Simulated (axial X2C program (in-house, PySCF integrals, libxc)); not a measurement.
# CuCl⁺: EOM-IP-CCSD levels

Aim: EOM-IP-CCSD levels of CuCl⁺, with spin–orbit coupling in the Hamiltonian from the start.

The runs use an in-house X2C program for linear molecules on PySCF integrals; two-component X2C with atomic mean-field terms, Cu dyall-cv3z, Cl dyall-av3z.

All values are calculated.

### Step 1. Set-up

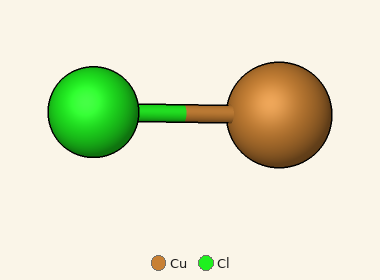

The two atoms at 2.110 Å (copper orange, chlorine green).

task.json reads:

```json
{"zs": [29, 17], "q": 1, "bas": ["dyall-cv3z", "dyall-av3z"], "r0": 2.11, "eom": "ip", "rq": 0, "thr": -2.0, "nmax": 95, "grid": [1, 0.96, 1.045, 0.92, 1.09, 1.15]}
```

Keys: zs atomic numbers; q charge; bas basis sets; r0 starting distance in Å; eom kind of EOM run; thr threshold in hartree for freezing inner shells (an s shell follows its p shell); nmax most natural virtual spinors; grid distances as factors.

The run is started by

```console
> python soeom.py task.json out
```

Nuclei are Gaussian, cores are contracted, and the Gaunt term is on.

### Step 2. EOM-IP-CCSD at 2.055 Å

Reference: the closed shell CuCl; 18 electrons correlated, 84 virtual spinors; roots sought by Ω: 1/2: 4, 3/2: 3, 5/2: 1.

Output:

```text
two-component X2C + atomic mean field  HF
basis functions 167  fitting functions 893  grid points 5080
iter        total energy     max residual
   1      -2112.136701671     2.48e+00
   2      -2113.608912682     5.53e-02
   3      -2113.598953071     7.87e-02
   4      -2113.630286855     2.23e-03
   5      -2113.630579264     1.50e-03
   6      -2113.630666499     1.04e-03
   7      -2113.630727828     6.07e-04
   8      -2113.630743869     2.22e-04
   9      -2113.630746096     3.26e-05
  10      -2113.630746190     1.08e-05
  11      -2113.630746200     4.64e-06
  12      -2113.630746201     2.92e-06
  13      -2113.630746202     1.24e-06
converged
one-electron -3197.51976768  Coulomb 1051.84841146  exact exchange -94.32614613  xc functional 0.00000000  nuclear repulsion 126.95102919  atomic mean-field constant -0.58427303
correlated 18  virtual 246  natural virtual 84  E(MP2) -0.736347294  MP2 remainder -0.081055967
iter   CCSD correlation   residual
   1     -0.570931987   2.27e-01
   2     -0.600837628   1.19e-01
   3     -0.604148071   2.11e-02
   4     -0.604107864   8.47e-03
   5     -0.604210540   3.76e-03
   6     -0.604261137   1.62e-03
   7     -0.604237463   6.37e-04
   8     -0.604237448   1.99e-04
   9     -0.604245285   7.32e-05
  10     -0.604241144   2.69e-05
  11     -0.604242173   1.12e-05
  12     -0.604242143   3.85e-06
  13     -0.604242041   1.85e-06
  14     -0.604242086   9.74e-07
  15     -0.604242046   4.96e-07
  16     -0.604242047   1.96e-07
(T) -0.021209482  T1 0.0240  D1 0.0573  max T2 0.047
EOM-IP-CCSD roots
2*Omega      energy/Eh   energy/eV  one-particle weight
    1       0.36541624      9.9435      0.941
    1       0.37651695     10.2455      0.943
    1       0.44585327     12.1323      0.926
    1       0.46573964     12.6734      0.929
    3       0.36227057      9.8579      0.942
    3       0.42695006     11.6179      0.924
    3       0.44325010     12.0614      0.926
    5       0.41994623     11.4273      0.924
```

T1 in the output is the amplitude norm over the root of the electron number; divide by √2 for the Lee–Taylor value.

```csv
Ω,vertical IE (eV),above lowest (cm⁻¹),spinor,weight
3/2,9.858,0,"70% Cl pπ, 26% Cu dπ",0.94
1/2,9.943,690,"70% Cl pπ, 26% Cu dπ",0.94
1/2,10.246,3130,"46% Cu dσ, 40% Cl pσ, 9% Cu sσ",0.94
5/2,11.427,12660,100% Cu dδ,0.92
3/2,11.618,14200,96% Cu dδ,0.92
3/2,12.061,17770,"72% Cu dπ, 23% Cl pπ",0.93
1/2,12.132,18340,"74% Cu dπ, 24% Cl pπ",0.93
1/2,12.673,22710,"48% Cl pσ, 45% Cu dσ",0.93
```

Wall time 30 s (1 thread of Arm Neoverse N1, shared host); peak memory 1 GiB.

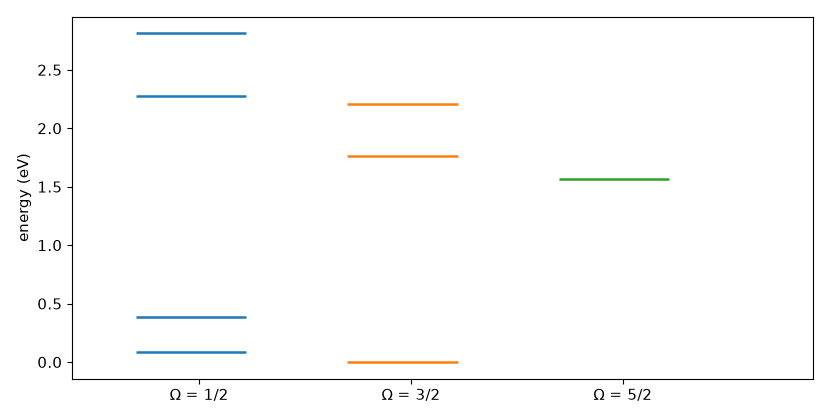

The roots by Ω, from the lowest.

### Step 3. EOM-IP-CCSD at 1.973 Å

```csv
Ω,vertical IE (eV),above lowest (cm⁻¹),spinor,weight
3/2,9.840,0,"64% Cl pπ, 31% Cu dπ",0.94
1/2,9.926,700,"63% Cl pπ, 31% Cu dπ",0.94
1/2,10.194,2860,"48% Cu dσ, 37% Cl pσ, 10% Cu sσ",0.94
5/2,11.396,12550,100% Cu dδ,0.92
3/2,11.594,14150,98% Cu dδ,0.92
3/2,12.263,19550,"69% Cu dπ, 28% Cl pπ",0.93
1/2,12.341,20170,"69% Cu dπ, 29% Cl pπ",0.93
1/2,12.930,24920,"51% Cl pσ, 41% Cu dσ",0.93
```

It took 25 s on 1 thread of Arm Neoverse N1, shared host; peak memory 1 GiB.

### Step 4. EOM-IP-CCSD at 2.147 Å

```csv
Ω,vertical IE (eV),above lowest (cm⁻¹),spinor,weight
3/2,9.851,0,"77% Cl pπ, 19% Cu dπ",0.94
1/2,9.934,670,"78% Cl pπ, 19% Cu dπ",0.94
1/2,10.301,3630,"46% Cl pσ, 41% Cu dσ, 9% Cu sσ",0.94
5/2,11.506,13350,100% Cu dδ,0.92
3/2,11.677,14730,"86% Cu dδ, 11% Cu dπ",0.92
3/2,11.941,16860,"71% Cu dπ, 15% Cl pπ, 14% Cu dδ",0.92
1/2,11.991,17270,"79% Cu dπ, 17% Cl pπ",0.93
1/2,12.440,20880,"51% Cu dσ, 42% Cl pσ",0.93
```

Wall time 29 s (1 thread of Arm Neoverse N1, shared host); peak memory 1 GiB.

### Step 5. EOM-IP-CCSD at 1.891 Å

```csv
Ω,vertical IE (eV),above lowest (cm⁻¹),spinor,weight
3/2,9.810,0,"60% Cl pπ, 35% Cu dπ",0.94
1/2,9.897,700,"58% Cl pπ, 34% Cu dπ",0.94
1/2,10.154,2770,"48% Cu dσ, 35% Cl pσ, 11% Cu sσ",0.94
5/2,11.411,12920,100% Cu dδ,0.92
3/2,11.614,14550,99% Cu dδ,0.92
3/2,12.555,22140,"65% Cu dπ, 32% Cl pπ",0.93
1/2,12.634,22780,"66% Cu dπ, 32% Cl pπ",0.93
1/2,13.227,27560,"52% Cl pσ, 40% Cu dσ",0.93
```

It took 29 s on 1 thread of Arm Neoverse N1, shared host; peak memory 1 GiB.

### Step 6. EOM-IP-CCSD at 2.240 Å

```csv
Ω,vertical IE (eV),above lowest (cm⁻¹),spinor,weight
3/2,9.806,0,"84% Cl pπ, 13% Cu dπ",0.94
1/2,9.886,650,"84% Cl pπ, 13% Cu dπ",0.94
1/2,10.332,4250,"54% Cl pσ, 33% Cu dσ, 9% Cu sσ",0.94
5/2,11.619,14630,100% Cu dδ,0.92
3/2,11.745,15640,"58% Cu dδ, 36% Cu dπ",0.92
1/2,11.936,17180,"81% Cu dπ, 11% Cl pπ",0.92
3/2,11.938,17200,"52% Cu dπ, 42% Cu dδ, 6% Cl pπ",0.92
1/2,12.279,19950,"58% Cu dσ, 32% Cl pσ",0.93
```

Run time: 28 s. Hardware: 1 thread of Arm Neoverse N1, shared host; peak memory 1 GiB.

### Step 7. EOM-IP-CCSD at 2.363 Å

```csv
Ω,vertical IE (eV),above lowest (cm⁻¹),spinor,weight
3/2,9.691,0,"91% Cl pπ, 7% Cu dπ",0.94
1/2,9.768,620,"91% Cl pπ, 7% Cu dπ",0.94
1/2,10.301,4920,"66% Cl pσ, 20% Cu dσ, 9% Cu sσ",0.94
5/2,11.806,17060,100% Cu dδ,0.92
3/2,11.849,17410,"68% Cu dπ, 27% Cu dδ",0.92
1/2,11.958,18280,"72% Cu dπ, 15% Cu dσ, 6% Cl pσ",0.92
3/2,12.073,19210,"73% Cu dδ, 25% Cu dπ",0.92
1/2,12.204,20270,"60% Cu dσ, 20% Cu dπ, 17% Cl pσ",0.92
```

Wall time 27 s (1 thread of Arm Neoverse N1, shared host); peak memory 1 GiB.

### Step 8. Curves of the states

Energies in eV from the lowest point of the lowest state; states are followed by energy order within each Ω.

```csv
R (Å),(1)Ω=3/2,(1)Ω=1/2,(2)Ω=1/2,(1)Ω=5/2,(2)Ω=3/2,(3)Ω=3/2,(3)Ω=1/2,(4)Ω=1/2
1.891,0.2443,0.3312,0.5880,1.8456,2.0481,2.9889,3.0688,3.6614
1.973,0.0559,0.1423,0.4102,1.6119,1.8103,2.4792,2.5566,3.1460
2.055,0.0000,0.0856,0.3877,1.5694,1.7600,2.2036,2.2744,2.8155
2.147,0.0274,0.1109,0.4775,1.6828,1.8537,2.1180,2.1682,2.6168
2.240,0.0996,0.1800,0.6259,1.9130,2.0389,2.2323,2.2298,2.5729
2.363,0.2175,0.2939,0.8278,2.3329,2.3758,2.5996,2.4844,2.7306
```

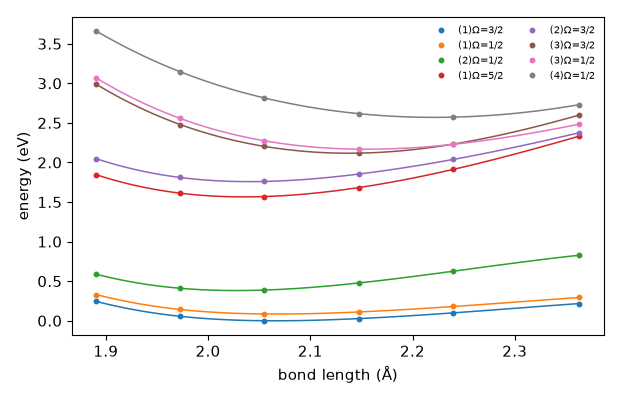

The states along the bond.

Constants where the minimum is well bracketed (masses 62.930 and 34.969 u):

```csv
state,Te (cm⁻¹),Re (Å),ωe (cm⁻¹)
(1)Ω=3/2,0,2.066,350
(1)Ω=1/2,690,2.068,345
(2)Ω=1/2,3080,2.028,455
(1)Ω=5/2,12630,2.035,513
```

### Step 9. Summary of results

| quantity | value |
| --- | --- |
| lowest root at 2.055 Å | Ω = 3/2, 9.858 eV |
| next root led by one particle | Ω = 1/2, about 690 cm⁻¹ higher |
| T1 of the reference | 0.017 |
| lowest state, Re and ωe | 2.066 Å, 350 cm⁻¹ |

Removing an electron from the reference determinant of CuCl costs 9.86 eV and empties a spinor of 70% Cl pπ, 26% Cu dπ. Errors of 0.1 to 0.3 eV are usual at this size, and roots led by higher excitations are left out, so the list is incomplete, and low states of that kind can be missing.
